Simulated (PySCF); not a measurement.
C$_{5}$MoN$_{2}$O$_{5}$ (SMILES N#[N]->[Mo](<-[C-]#[O+])(<-[C-]#[O+])(<-[C-]#[O+])(<-[C-]#[O+])<-[C-]#[O+])

Input

```
{"job": {"kind": "uv", "xc": "CAM-B3LYP", "basis": "def2-SVPD", "ip": true, "nstates": 10}, "charge": 0, "multiplicity": 1}
Mo     0.003748    -0.004292     0.013427
N     -0.016719    -0.018563     2.144355
N     -0.030584    -0.024869     3.250565
C      0.020792     0.011480    -1.987812
O      0.029300     0.021124    -3.133398
C      2.055706    -0.001836     0.006605
O      3.197078    -0.000731    -0.027703
C     -2.047444    -0.007890    -0.032209
O     -3.187969    -0.010525    -0.088148
C      0.000290     2.047524     0.005958
O     -0.002801     3.188940    -0.027182
C      0.004982    -2.055865    -0.025931
O      0.004243    -3.196608    -0.076339
```

Command:

```sh
OMP_NUM_THREADS=1 python probes_run.py task.json out
```

Geometry: PBE0-D3(BJ)/def2-SVP; core potentials replace the inner electrons of Mo.

All numbers below come from CAM-B3LYP/def2-SVPD, SCF density, gas phase, scalar-relativistic core potentials on the heavy atoms in PySCF 2.14.0.

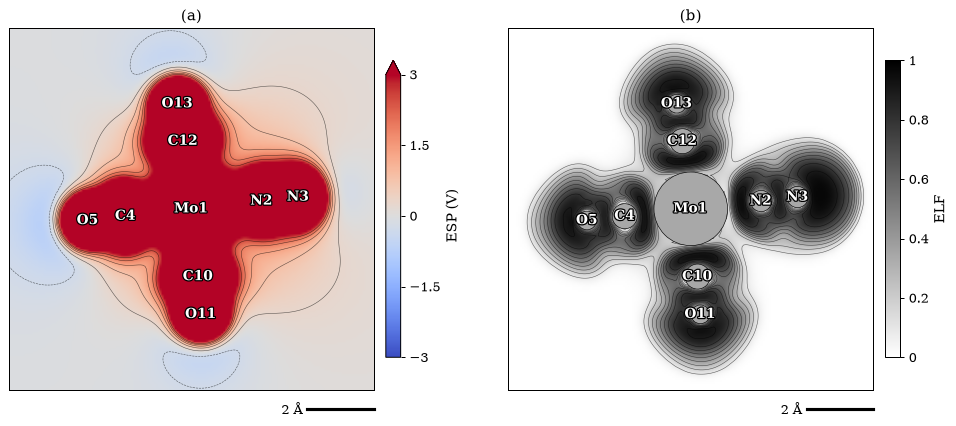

Figure 1. (a) electrostatic potential; (b) ELF on the plane of atoms C4, Mo1 and C10. Grey discs cover the atomic cores in the ELF map.

> Interpret the plot.

- The section cuts through Mo, N, C and O sites.
- N–N (1.11 Å): the ELF peaks at about 0.90 between the atoms; a short, multiple covalent bond.
- C–O (1.14 Å): the ELF peaks at about 0.85 between the atoms; a short, multiple covalent bond.
- C–Mo (2.00 Å): the ELF peaks at about 0.90 in the valence shell of C, 0.6 Å from its nucleus, and is about 0.20 at the midpoint.
- Mo–N (2.13 Å): the ELF peaks at about 0.95 in the valence shell of N, 0.6 Å from its nucleus, and drops to about 0.05 between the two atoms.
- C–Mo (2.05 Å): the ELF peaks at about 0.95 in the valence shell of C, 0.6 Å from its nucleus, and is about 0.15 at the midpoint.
- The ELF also peaks beside O11, O5, N3 and O13, away from the bonds: lone-pair regions.
- In this plane, outside the dense part of the molecule, the potential is most negative (−0.7 V) near O5.

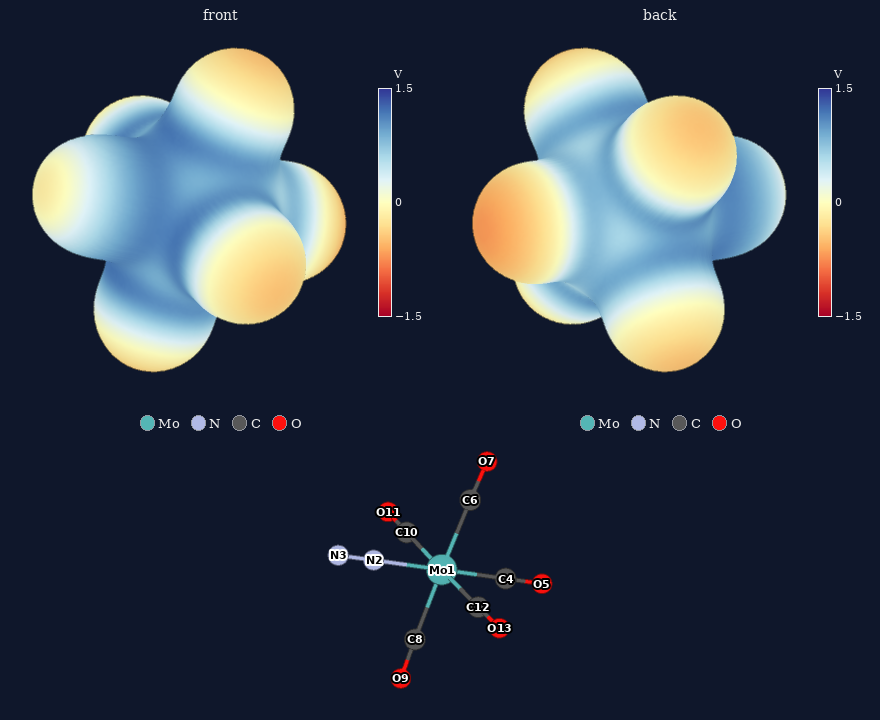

Figure 2. The electrostatic potential painted on the density surface at 0.002 e/bohr³, seen from the front and from behind; the colour scale runs from red (negative) to blue (positive). The bare structure is drawn below in the same view.

> Where is the surface potential most negative and most positive?

The most negative region (about −0.7 V) lies over O5, the most positive (about +1.2 V) over the C and N atoms.

The TDDFT CAM-B3LYP/def2-SVPD run behind this (13 atoms in its input) took 9.2 min of wall time on one thread of Arm Neoverse V1, with a peak memory of 1.8 GiB. The host was shared with other jobs, which can slow a run.
